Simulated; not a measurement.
# ZnO: geometry relaxation (part 1 of 3)

System: ZnO (Pm-3m, 2 atoms in the cell).
Method: DFT, PBEsol, plane waves, PAW, no spin polarisation.

The structure was built on a prototype by a generator. Figures and captions count atoms from 1; the log counts them from 0 in places.

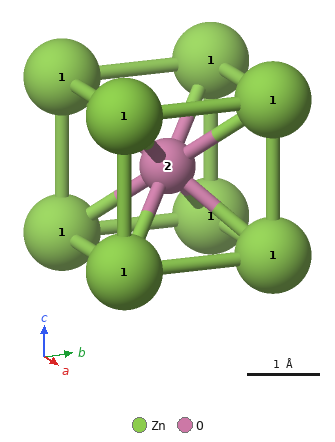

Fig. 1: The input geometry (ball-and-stick view of the cell of the calculation, seen slightly off an axis; atoms are numbered from 1 in the order of the input). An atom can appear more than once, as a periodic image.

The input
```yaml
crystal:
  lattice:
    - [2.2428406736, 0.0, 0.0]
    - [0.0, 2.2428406736, 0.0]
    - [0.0, 0.0, 2.2428406736]
  atoms:
    - { symbol: Zn, position: [0.0, 0.0, 0.0] }
    - { symbol: O, position: [0.5, 0.5, 0.5] }
kpoints:
  mp_grid: { grid: [10, 10, 10] }
hamiltonian:
  xc: pbesol
scf:
  occupations: { method: fermi_dirac, width: 0.03 }
relax:
  f_tol: 0.01
  cell: {}
  max_steps: 120
```

Command:
```bash
dft run input.yaml --threads 2 --pin off --max-ram 2211MiB --backend cpu --events-out ev --progress --plain --runs-dir out
```

Output
```
Engine: dft, x86_64-unknown-linux-gnu
Pseudopotentials: kind: paw
Pseudopotential: Zn, paw, valence charge 12, recommended cutoff 420 eV (normal), Zn.paw
Pseudopotential: O, paw, valence charge 6, recommended cutoff 420 eV (normal), O.paw
Functional definition: PBEsol
  exchange = pbesol_x
  correlation = pbesol_c
Crystal: 2 atoms, lattice volume = 11.282 Å³
Basis set: ecut = 420 eV, 251 PW (Γ), exchange–correlation on 30×30×30 points (8 copies of the dense FFT grid, shifted against one another)
Bands: 13, of which v1, the nominal top of the filled ones, is band 9 counted from 1 (8 counted from 0)
Symmetry: 48 space group operations
Space group: Pm-3m (ITA 221), of the structure as read, at distance tolerance 2.2e-5 Å
k-points: 56 of 1000
Non-local potential: Zn, projectors of the file, l = 0: 2, l = 1: 2, l = 2: 3, l = 3: 1
Non-local potential: O, projectors of the file, l = 0: 2, l = 1: 2, l = 2: 1
PAW form: soft (Blöchl's): semilocal exchange-correlation on the pseudo side does not see the compensation charge
PAW frozen core: Zn, regenerated for the run's functional, and the local potential with it (the file was generated under x = pbe(κ = 0.804, μ = 0.2195149727645171), c = pbe(β = 0.06672455060314922))
PAW frozen core: O, regenerated for the run's functional, and the local potential with it (the file was generated under x = pbe(κ = 0.804, μ = 0.2195149727645171), c = pbe(β = 0.06672455060314922))
PAW one-centre angular grid: Zn, 590 points (default); XC on 64 Gauss nodes
PAW one-centre angular grid: O, 110 points (default); XC on 64 Gauss nodes
Initial density: superposition of atomic densities (neutral atoms: chi_scale 0, normalization atom), corrected by the library's trained network
Initial wavefunctions: pseudopotential atomic-orbital guess
Functional: x = pbesol(κ = 0.804, μ = 0.12345679012345678), c = pbesol(β = 0.046)
SCF iter   1: F=—  HF=-3836.788609 eV  |F-HF|=—  |Δ(HF+E_count)|=         —  Δρ=7.11e-3  dr2=2.02e-3  ethr=1.77e-3  ⟨swp⟩=5.3  Hψ=4328  notcnv=0
preconditioner: auto → none  [insulator: Δε(μ)=3.637 eV  Ē_g=22.374 eV  σ=0.030 eV  W_gap=1.00  n_scr=6 (ndim 8)  ℏωp=46.9 eV  f_vac=0.000  D(μ)=0.00/eV (n_scr^D=0)  ε∞_Penn≈5.4]
SCF iter   2: F=—  HF=-3836.789499 eV  |F-HF|=—  |Δ(HF+E_count)|=   8.90e-4  Δρ=5.82e-3  dr2=1.16e-3  ethr=1.12e-5  ⟨swp⟩=2.3  Hψ=1851  notcnv=0
SCF iter   3: F=—  HF=-3836.789917 eV  |F-HF|=—  |Δ(HF+E_count)|=   4.18e-4  Δρ=1.26e-3  dr2=1.75e-4  ethr=6.42e-6  ⟨swp⟩=2.0  Hψ=1322  notcnv=0
SCF iter   4: F=—  HF=-3836.789839 eV  |F-HF|=—  |Δ(HF+E_count)|=   7.80e-5  Δρ=2.30e-4  dr2=5.52e-6  ethr=9.72e-7  ⟨swp⟩=2.1  Hψ=1309  notcnv=0
SCF iter   5: F=—  HF=-3836.789933 eV  |F-HF|=—  |Δ(HF+E_count)|=   9.33e-5  Δρ=1.15e-4  dr2=7.03e-7  ethr=3.07e-8  ⟨swp⟩=2.2  Hψ=1224  notcnv=0
SCF iter   6: F=-3836.789932 eV  HF=-3836.789932 eV  |F-HF|=7.80e-9  |Δ(HF+E_count)|=   1.92e-7  Δρ=1.78e-5  dr2=1.64e-8  ethr=5.56e-10  ⟨swp⟩=4.9  Hψ=2712  notcnv=0
SCF 1 converged in 6 iterations: F = -3836.789932 eV  dr2 = 1.64e-8
  greatest PAW one-centre occupation: 0.995 electrons in one spin orbital (limit 2), on the Zn atom at site 0 (counted from 0), in its partial waves of l = 2
relax step   1: F+E_penalty+E_count = -3836.78993232 eV  Δ(F+E_penalty+E_count) = +0.000e0 eV  max|allowed force component| = 7.461e-30 eV/Å  Δτ_max = 0.0000 Å  P = +278.475 GPa  Ω = 11.282 Å³  (6 SCF iters, dr2 threshold 1.00e-7 eV, accepted)
Crystal: 2 atoms, lattice volume = 13.014 Å³
Initial density: handed on by an earlier stage of this run
Initial wavefunctions: those handed on with the density
iter 1 solved again at ethr=9.18e-4 eV; its pass at ethr=3.10e-3 eV (dr2=1.65e-1 eV) is discarded
SCF iter   1: F=—  HF=-3839.015185 eV  |F-HF|=—  |Δ(HF+E_count)|=         —  Δρ=4.42e-2  dr2=1.64e-1  ethr=9.18e-4  ⟨swp⟩=1.0  Hψ=6074  notcnv=0
preconditioner: auto → none  [insulator: Δε(μ)=1.807 eV  Ē_g=20.300 eV  σ=0.030 eV  W_gap=1.00  n_scr=6 (ndim 8)  ℏωp=43.7 eV  f_vac=0.000  D(μ)=0.00/eV (n_scr^D=0)  ε∞_Penn≈5.6]
SCF iter   2: F=—  HF=-3838.960858 eV  |F-HF|=—  |Δ(HF+E_count)|=   5.43e-2  Δρ=1.13e-2  dr2=1.03e-2  ethr=9.08e-4  ⟨swp⟩=2.5  Hψ=1472  notcnv=0
SCF iter   3: F=—  HF=-3838.958207 eV  |F-HF|=—  |Δ(HF+E_count)|=   2.65e-3  Δρ=2.15e-3  dr2=2.17e-4  ethr=5.71e-5  ⟨swp⟩=2.3  Hψ=1578  notcnv=0
SCF iter   4: F=—  HF=-3838.958455 eV  |F-HF|=—  |Δ(HF+E_count)|=   2.48e-4  Δρ=1.50e-3  dr2=1.37e-4  ethr=1.20e-6  ⟨swp⟩=2.0  Hψ=1358  notcnv=0
SCF iter   5: F=—  HF=-3838.958391 eV  |F-HF|=—  |Δ(HF+E_count)|=   6.40e-5  Δρ=1.33e-4  dr2=1.01e-6  ethr=7.61e-7  ⟨swp⟩=2.5  Hψ=1172  notcnv=0
SCF iter   6: F=-3838.958391 eV  HF=-3838.958391 eV  |F-HF|=1.76e-9  |Δ(HF+E_count)|=   1.45e-7  Δρ=1.30e-5  dr2=5.75e-9  ethr=1.11e-9  ⟨swp⟩=4.9  Hψ=2836  notcnv=0
SCF 2 converged in 6 iterations: F = -3838.958391 eV  dr2 = 5.75e-9
  greatest PAW one-centre occupation: 0.994 electrons in one spin orbital (limit 2), on the Zn atom at site 0 (counted from 0), in its partial waves of l = 2
relax step   2: F+E_penalty+E_count = -3838.95839080 eV  Δ(F+E_penalty+E_count) = -2.168e0 eV  max|allowed force component| = 1.298e-30 eV/Å  Δτ_max = 0.0000 Å  P = +139.834 GPa  Ω = 13.014 Å³  energy of the carried Pulay correction = -1.768e-2 eV  (6 SCF iters, dr2 threshold 2.00e-7 eV, accepted)
Crystal: 2 atoms, lattice volume = 14.915 Å³
Basis set: ecut = 420 eV, 257 PW (Γ), exchange–correlation on 30×30×30 points (8 copies of the dense FFT grid, shifted against one another)
iter 1 solved again at ethr=5.68e-4 eV; its pass at ethr=3.10e-3 eV (dr2=1.02e-1 eV) is discarded
SCF iter   1: F=—  HF=-3840.084220 eV  |F-HF|=—  |Δ(HF+E_count)|=         —  Δρ=3.23e-2  dr2=1.01e-1  ethr=5.68e-4  ⟨swp⟩=1.0  Hψ=6010  notcnv=0
preconditioner: auto → none  [insulator: Δε(μ)=0.599 eV  Ē_g=18.575 eV  σ=0.030 eV  W_gap=1.00  n_scr=6 (ndim 8)  ℏωp=40.8 eV  f_vac=0.000  D(μ)=0.00/eV (n_scr^D=0)  ε∞_Penn≈5.8]
SCF iter   2: F=—  HF=-3840.052880 eV  |F-HF|=—  |Δ(HF+E_count)|=   3.13e-2  Δρ=9.88e-3  dr2=1.14e-2  ethr=5.63e-4  ⟨swp⟩=2.4  Hψ=1381  notcnv=0
SCF iter   3: F=—  HF=-3840.050680 eV  |F-HF|=—  |Δ(HF+E_count)|=   2.20e-3  Δρ=2.82e-3  dr2=5.49e-4  ethr=6.33e-5  ⟨swp⟩=2.5  Hψ=1463  notcnv=0
SCF iter   4: F=—  HF=-3840.050404 eV  |F-HF|=—  |Δ(HF+E_count)|=   2.75e-4  Δρ=8.71e-4  dr2=3.32e-5  ethr=3.05e-6  ⟨swp⟩=2.0  Hψ=1477  notcnv=0
SCF iter   5: F=—  HF=-3840.049661 eV  |F-HF|=—  |Δ(HF+E_count)|=   7.43e-4  Δρ=4.92e-5  dr2=1.86e-7  ethr=1.11e-9  ⟨swp⟩=3.8  Hψ=3442  notcnv=0
SCF iter   6: F=-3840.049661 eV  HF=-3840.049661 eV  |F-HF|=5.87e-10  |Δ(HF+E_count)|=   3.39e-8  Δρ=5.15e-6  dr2=1.60e-9  ethr=1.03e-9  ⟨swp⟩=2.6  Hψ=2767  notcnv=0
SCF 3 converged in 6 iterations: F = -3840.049661 eV  dr2 = 1.60e-9
  greatest PAW one-centre occupation: 0.993 electrons in one spin orbital (limit 2), on the Zn atom at site 0 (counted from 0), in its partial waves of l = 2
relax step   3: F+E_penalty+E_count = -3840.04966089 eV  Δ(F+E_penalty+E_count) = -1.091e0 eV  max|allowed force component| = 3.287e-30 eV/Å  Δτ_max = 0.0000 Å  P = +54.838 GPa  Ω = 14.915 Å³  energy of the carried Pulay correction = -3.442e-2 eV  (6 SCF iters, dr2 threshold 2.00e-7 eV, accepted)
Crystal: 2 atoms, lattice volume = 16.461 Å³
Basis set: ecut = 420 eV, 341 PW (Γ), exchange–correlation on 30×30×30 points (8 copies of the dense FFT grid, shifted against one another)
iter 1 solved again at ethr=2.19e-4 eV; its pass at ethr=3.10e-3 eV (dr2=3.93e-2 eV) is discarded
SCF iter   1: F=—  HF=-3840.358138 eV  |F-HF|=—  |Δ(HF+E_count)|=         —  Δρ=1.92e-2  dr2=3.85e-2  ethr=2.19e-4  ⟨swp⟩=1.7  Hψ=5814  notcnv=0
preconditioner: auto → none  [insulator: Δε(μ)=1.006 eV  Ē_g=17.476 eV  σ=0.030 eV  W_gap=0.89  n_scr=6 (ndim 8)  ℏωp=38.8 eV  f_vac=0.000  D(μ)=0.06/eV (n_scr^D=0)  ε∞_Penn≈5.9]
SCF iter   2: F=—  HF=-3840.345770 eV  |F-HF|=—  |Δ(HF+E_count)|=   1.24e-2  Δρ=6.67e-3  dr2=5.10e-3  ethr=2.14e-4  ⟨swp⟩=2.1  Hψ=1373  notcnv=0
SCF iter   3: F=—  HF=-3840.344873 eV  |F-HF|=—  |Δ(HF+E_count)|=   8.97e-4  Δρ=1.46e-3  dr2=1.83e-4  ethr=2.83e-5  ⟨swp⟩=2.1  Hψ=1437  notcnv=0
SCF iter   4: F=—  HF=-3840.344790 eV  |F-HF|=—  |Δ(HF+E_count)|=   8.29e-5  Δρ=5.63e-4  dr2=1.50e-5  ethr=1.02e-6  ⟨swp⟩=2.1  Hψ=1414  notcnv=0
SCF iter   5: F=—  HF=-3840.343672 eV  |F-HF|=—  |Δ(HF+E_count)|=   1.12e-3  Δρ=3.39e-5  dr2=1.21e-7  ethr=1.11e-9  ⟨swp⟩=3.3  Hψ=3188  notcnv=0
SCF iter   6: F=-3840.343672 eV  HF=-3840.343672 eV  |F-HF|=1.19e-10  |Δ(HF+E_count)|=   3.12e-8  Δρ=3.75e-6  dr2=8.83e-10  ethr=6.70e-10  ⟨swp⟩=2.1  Hψ=2689  notcnv=0
SCF 4 converged in 6 iterations: F = -3840.343672 eV  dr2 = 8.83e-10
  greatest PAW one-centre occupation: 0.991 electrons in one spin orbital (limit 2), on the Zn atom at site 0 (counted from 0), in its partial waves of l = 2
relax step   4: F+E_penalty+E_count = -3840.34367203 eV  Δ(F+E_penalty+E_count) = -2.940e-1 eV  max|allowed force component| = 1.440e-29 eV/Å  Δτ_max = 0.0000 Å  P = +11.168 GPa  Ω = 16.461 Å³  energy of the carried Pulay correction = -4.638e-2 eV  (6 SCF iters, dr2 threshold 2.00e-7 eV, accepted)
Crystal: 2 atoms, lattice volume = 16.992 Å³
iter 1 solved again at ethr=1.98e-5 eV; its pass at ethr=3.10e-3 eV (dr2=3.56e-3 eV) is discarded
SCF iter   1: F=—  HF=-3840.359018 eV  |F-HF|=—  |Δ(HF+E_count)|=         —  Δρ=5.64e-3  dr2=3.23e-3  ethr=1.98e-5  ⟨swp⟩=2.0  Hψ=5262  notcnv=0
preconditioner: auto → none  [insulator: Δε(μ)=0.902 eV  Ē_g=17.201 eV  σ=0.030 eV  W_gap=0.89  n_scr=6 (ndim 8)  ℏωp=38.2 eV  f_vac=0.000  D(μ)=0.06/eV (n_scr^D=0)  ε∞_Penn≈5.9]
SCF iter   2: F=—  HF=-3840.357876 eV  |F-HF|=—  |Δ(HF+E_count)|=   1.14e-3  Δρ=2.18e-3  dr2=4.98e-4  ethr=1.79e-5  ⟨swp⟩=2.0  Hψ=1342  notcnv=0
SCF iter   3: F=—  HF=-3840.357789 eV  |F-HF|=—  |Δ(HF+E_count)|=   8.75e-5  Δρ=4.42e-4  dr2=1.74e-5  ethr=2.77e-6  ⟨swp⟩=2.2  Hψ=1173  notcnv=0
SCF iter   4: F=—  HF=-3840.356628 eV  |F-HF|=—  |Δ(HF+E_count)|=   1.16e-3  Δρ=1.78e-4  dr2=1.51e-6  ethr=9.65e-8  ⟨swp⟩=2.0  Hψ=1231  notcnv=0
iter 5 did not close the SCF: its close was put off for the readings that it lacked (scf_convergence_deferred on its scf_iter line)
SCF iter   5: F=-3840.356630 eV  HF=-3840.356630 eV  |F-HF|=7.49e-10  |Δ(HF+E_count)|=   1.27e-6  Δρ=6.75e-6  dr2=4.59e-9  ethr=8.36e-9  ⟨swp⟩=1.8  Hψ=1068  notcnv=0
SCF iter   6: F=-3840.356630 eV  HF=-3840.356630 eV  |F-HF|=3.82e-11  |Δ(HF+E_count)|=   2.23e-9  Δρ=1.39e-6  dr2=1.29e-10  ethr=2.55e-11  ⟨swp⟩=1.7  Hψ=2395  notcnv=0
SCF 5 converged in 6 iterations: F = -3840.356630 eV  dr2 = 1.29e-10
relax step   5: F+E_penalty+E_count = -3840.35662956 eV  Δ(F+E_penalty+E_count) = -1.296e-2 eV  max|allowed force component| = 4.470e-30 eV/Å  Δτ_max = 0.0000 Å  P = -0.884 GPa  Ω = 16.992 Å³  energy of the carried Pulay correction = -5.020e-2 eV  (6 SCF iters, dr2 threshold 2.00e-7 eV, accepted)
Crystal: 2 atoms, lattice volume = 16.952 Å³
iter 1 solved again at ethr=7.21e-8 eV; its pass at ethr=3.10e-3 eV (dr2=1.30e-5 eV) is discarded
SCF iter   1: F=—  HF=-3840.358191 eV  |F-HF|=—  |Δ(HF+E_count)|=         —  Δρ=4.14e-4  dr2=1.69e-5  ethr=7.21e-8  ⟨swp⟩=2.0  Hψ=4969  notcnv=0
preconditioner: auto → none  [insulator: Δε(μ)=0.946 eV  Ē_g=17.263 eV  σ=0.030 eV  W_gap=0.89  n_scr=6 (ndim 8)  ℏωp=38.3 eV  f_vac=0.000  D(μ)=0.06/eV (n_scr^D=0)  ε∞_Penn≈5.9]
SCF iter   2: F=—  HF=-3840.357025 eV  |F-HF|=—  |Δ(HF+E_count)|=   1.17e-3  Δρ=1.63e-4  dr2=2.61e-6  ethr=7.21e-8  ⟨swp⟩=2.0  Hψ=1199  notcnv=0
iter 3 did not close the SCF: its close was put off for the readings that it lacked (scf_convergence_deferred on its scf_iter line)
SCF iter   3: F=-3840.357024 eV  HF=-3840.357024 eV  |F-HF|=1.03e-7  |Δ(HF+E_count)|=   4.69e-7  Δρ=3.59e-5  dr2=1.08e-7  ethr=1.45e-8  ⟨swp⟩=2.1  Hψ=1121  notcnv=0
iter 4 did not close the SCF: its close was put off for the readings that it lacked (scf_convergence_deferred on its scf_iter line)
SCF iter   4: F=-3840.357024 eV  HF=-3840.357024 eV  |F-HF|=5.95e-9  |Δ(HF+E_count)|=  4.86e-10  Δρ=1.29e-5  dr2=7.65e-9  ethr=6.00e-10  ⟨swp⟩=2.0  Hψ=1233  notcnv=0
iter 5 did not close the SCF: its close was put off for the readings that it lacked (scf_convergence_deferred on its scf_iter line)
SCF iter   5: F=-3840.357024 eV  HF=-3840.357024 eV  |F-HF|=3.09e-11  |Δ(HF+E_count)|=   6.31e-9  Δρ=6.42e-7  dr2=4.06e-11  ethr=4.25e-11  ⟨swp⟩=1.5  Hψ=947  notcnv=0
SCF iter   6: F=-3840.357024 eV  HF=-3840.357024 eV  |F-HF|=4.55e-13  |Δ(HF+E_count)|=  1.23e-11  Δρ=1.29e-7  dr2=1.36e-12  ethr=1.00e-12  ⟨swp⟩=1.0  Hψ=2060  notcnv=0
SCF 6 converged in 6 iterations: F = -3840.357024 eV  dr2 = 1.36e-12
relax step   6: F+E_penalty+E_count = -3840.35702450 eV  Δ(F+E_penalty+E_count) = -3.949e-4 eV  max|allowed force component| = 3.484e-30 eV/Å  Δτ_max = 0.0000 Å  P = -0.009 GPa  Ω = 16.952 Å³  energy of the carried Pulay correction = -4.992e-2 eV  (6 SCF iters, dr2 threshold 2.00e-7 eV, accepted)
Basis set: ecut = 420 eV, 341 PW (Γ), exchange–correlation on 36×36×36 points (8 copies of the dense FFT grid, shifted against one another)
Initial wavefunctions: pseudopotential atomic-orbital guess (no wavefunctions were taken with the density)
iter 1 solved again at ethr=3.74e-5 eV; its pass at ethr=3.10e-3 eV (dr2=6.74e-3 eV) is discarded
SCF iter   1: F=—  HF=-3840.677516 eV  |F-HF|=—  |Δ(HF+E_count)|=         —  Δρ=1.42e-2  dr2=6.49e-3  ethr=3.74e-5  ⟨swp⟩=1.3  Hψ=5077  notcnv=0
preconditioner: auto → none  [insulator: Δε(μ)=0.995 eV  Ē_g=17.232 eV  σ=0.030 eV  W_gap=0.92  n_scr=6 (ndim 8)  ℏωp=38.3 eV  f_vac=0.000  D(μ)=0.06/eV (n_scr^D=0)  ε∞_Penn≈5.9]
SCF iter   2: F=—  HF=-3840.679299 eV  |F-HF|=—  |Δ(HF+E_count)|=   1.78e-3  Δρ=6.28e-3  dr2=1.14e-3  ethr=3.60e-5  ⟨swp⟩=2.1  Hψ=1396  notcnv=0
SCF iter   3: F=—  HF=-3840.680559 eV  |F-HF|=—  |Δ(HF+E_count)|=   1.26e-3  Δρ=1.83e-3  dr2=1.63e-4  ethr=6.31e-6  ⟨swp⟩=2.0  Hψ=1366  notcnv=0
SCF iter   4: F=—  HF=-3840.680579 eV  |F-HF|=—  |Δ(HF+E_count)|=   2.05e-5  Δρ=5.95e-4  dr2=1.37e-5  ethr=9.07e-7  ⟨swp⟩=2.0  Hψ=1169  notcnv=0
SCF iter   5: F=—  HF=-3840.680530 eV  |F-HF|=—  |Δ(HF+E_count)|=   4.94e-5  Δρ=6.67e-5  dr2=1.48e-7  ethr=7.59e-8  ⟨swp⟩=2.2  Hψ=1210  notcnv=0
SCF iter   6: F=—  HF=-3840.680529 eV  |F-HF|=—  |Δ(HF+E_count)|=   1.20e-6  Δρ=2.03e-6  dr2=4.75e-10  ethr=8.20e-10  ⟨swp⟩=2.0  Hψ=1225  notcnv=0
SCF iter   7: F=—  HF=-3840.680529 eV  |F-HF|=—  |Δ(HF+E_count)|=  7.82e-11  Δρ=4.68e-7  dr2=2.29e-11  ethr=1.00e-12  ⟨swp⟩=5.6  Hψ=3111  notcnv=0
SCF iter   8: F=-3840.680529 eV  HF=-3840.680529 eV  |F-HF|=4.55e-13  |Δ(HF+E_count)|=  2.27e-12  Δρ=3.19e-8  dr2=6.48e-14  ethr=1.00e-12  ⟨swp⟩=4.9  Hψ=2798  notcnv=0
SCF 7 converged in 8 iterations: F = -3840.680529 eV  dr2 = 6.48e-14
  greatest PAW one-centre occupation: 0.992 electrons in one spin orbital (limit 2), on the Zn atom at site 0 (counted from 0), in its partial waves of l = 2
relax step   7: F+E_penalty+E_count = -3840.68052855 eV  Δ(F+E_penalty+E_count) = -3.235e-1 eV  max|allowed force component| = 2.087e-30 eV/Å  Δτ_max = 0.0000 Å  P = +19.544 GPa  Ω = 16.952 Å³  stress off target by 1.95e1 GPa  SCF on the basis re-selected at this cell (its energy is not comparable with the rows above)  (8 SCF iters)
basis re-selected at this cell: Δ(F+E_penalty+E_count) = -3.235e-1 eV, ΔP = +19.553 GPa vs the last step (what re-selecting the basis moved, of the pressure what is left beyond the Pulay correction that the steps carried, after the strain that the cell walked since its last selection, with what the two solves' SCF thresholds leave and, on support functions, any second-order correction that the steps lacked; it is no measure of the basis error at this ecutwfc). The dense FFT grid was sized anew with the basis: this SCF ran on 18×18×18 points, the steps before it on 15×15×15, so part of this shift can come from that change (see relax.cell in the input reference). This SCF's stress stands 1.95e1 GPa from its target on what of the cell is left free (relax.cell.stress_tol is 5.00e-2 GPa) and its largest allowed force component is 2.09e-30 eV/Å (relax.f_tol is 1.00e-2 eV/Å): not within both, so this SCF does not close the relaxation
Crystal: 2 atoms, lattice volume = 17.861 Å³
Basis set: ecut = 420 eV, 365 PW (Γ), exchange–correlation on 36×36×36 points (8 copies of the dense FFT grid, shifted against one another)
iter 1 solved again at ethr=3.38e-5 eV; its pass at ethr=3.10e-3 eV (dr2=6.08e-3 eV) is discarded
SCF iter   1: F=—  HF=-3840.749585 eV  |F-HF|=—  |Δ(HF+E_count)|=         —  Δρ=6.95e-3  dr2=5.76e-3  ethr=3.38e-5  ⟨swp⟩=1.5  Hψ=5512  notcnv=0
preconditioner: auto → none  [insulator: Δε(μ)=0.683 eV  Ē_g=16.615 eV  σ=0.030 eV  W_gap=0.93  n_scr=6 (ndim 8)  ℏωp=37.3 eV  f_vac=0.000  D(μ)=0.06/eV (n_scr^D=0)  ε∞_Penn≈6.0]
SCF iter   2: F=—  HF=-3840.747917 eV  |F-HF|=—  |Δ(HF+E_count)|=   1.67e-3  Δρ=2.23e-3  dr2=6.46e-4  ethr=3.20e-5  ⟨swp⟩=2.1  Hψ=1345  notcnv=0
SCF iter   3: F=—  HF=-3840.747791 eV  |F-HF|=—  |Δ(HF+E_count)|=   1.26e-4  Δρ=6.57e-4  dr2=4.80e-5  ethr=3.59e-6  ⟨swp⟩=2.1  Hψ=1241  notcnv=0
SCF iter   4: F=—  HF=-3840.747700 eV  |F-HF|=—  |Δ(HF+E_count)|=   9.09e-5  Δρ=2.32e-4  dr2=2.87e-6  ethr=2.67e-7  ⟨swp⟩=2.1  Hψ=1193  notcnv=0
iter 5 did not close the SCF: its close was put off for the readings that it lacked (scf_convergence_deferred on its scf_iter line)
SCF iter   5: F=-3840.747702 eV  HF=-3840.747702 eV  |F-HF|=1.96e-8  |Δ(HF+E_count)|=   1.94e-6  Δρ=6.42e-6  dr2=2.50e-9  ethr=1.59e-8  ⟨swp⟩=2.2  Hψ=1233  notcnv=0
SCF iter   6: F=-3840.747702 eV  HF=-3840.747702 eV  |F-HF|=5.00e-11  |Δ(HF+E_count)|=   7.63e-9  Δρ=1.39e-6  dr2=1.48e-10  ethr=1.39e-11  ⟨swp⟩=1.9  Hψ=2473  notcnv=0
SCF 8 converged in 6 iterations: F = -3840.747702 eV  dr2 = 1.48e-10
relax step   8: F+E_penalty+E_count = -3840.74770166 eV  Δ(F+E_penalty+E_count) = -6.717e-2 eV  max|allowed force component| = 6.640e-30 eV/Å  Δτ_max = 0.0000 Å  P = +6.984 GPa  Ω = 17.861 Å³  energy of the carried Pulay correction = -6.477e-3 eV  (6 SCF iters, dr2 threshold 2.00e-7 eV, accepted)
Crystal: 2 atoms, lattice volume = 18.537 Å³
iter 1 solved again at ethr=1.47e-5 eV; its pass at ethr=3.10e-3 eV (dr2=2.65e-3 eV) is discarded
```

Cost: the PBEsol relaxation behind this (2 atoms in its input) needed 2.6 s on 2 threads of AMD EPYC 9R45 (Zen 5), with a peak memory of 0.35 GiB. The host was shared, and the program was a development build.
